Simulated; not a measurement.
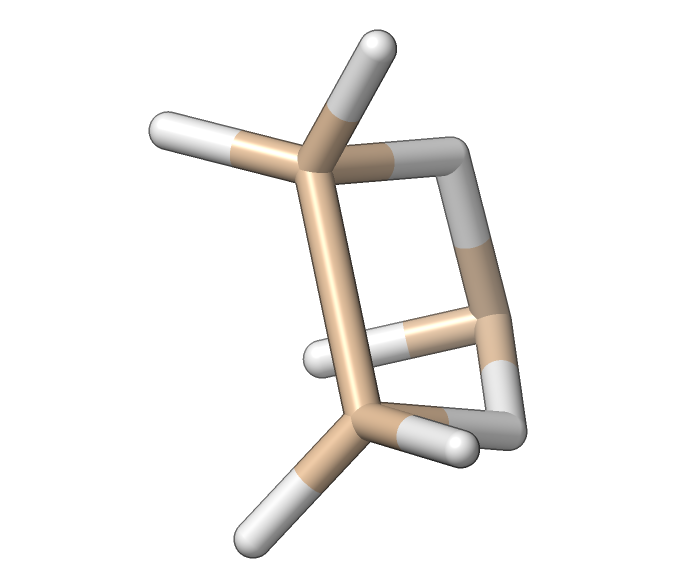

(Drawn from a calculation with the program.)

Stick drawing of a structure. Colours: silicon light orange, hydrogen white.

State: charge +1, singlet.

Count the atoms of each element.

Answer. Si₃H₇⁺, 10 atoms: 3 silicon and 7 hydrogen.

How many sets of symmetry-equivalent atoms are there?

Answer. 6: 2 Si, 1 Si, 2 H, 2 H, 1 H, 2 H.

What is the point group of this geometry?

Answer. Cs.

The PBE0-D4/def2-TZVP run behind this (10 atoms in its input) needed 17 s on 2 threads of Intel Xeon Platinum 8488C. The host was shared, so the time is rough. The program was a development build.
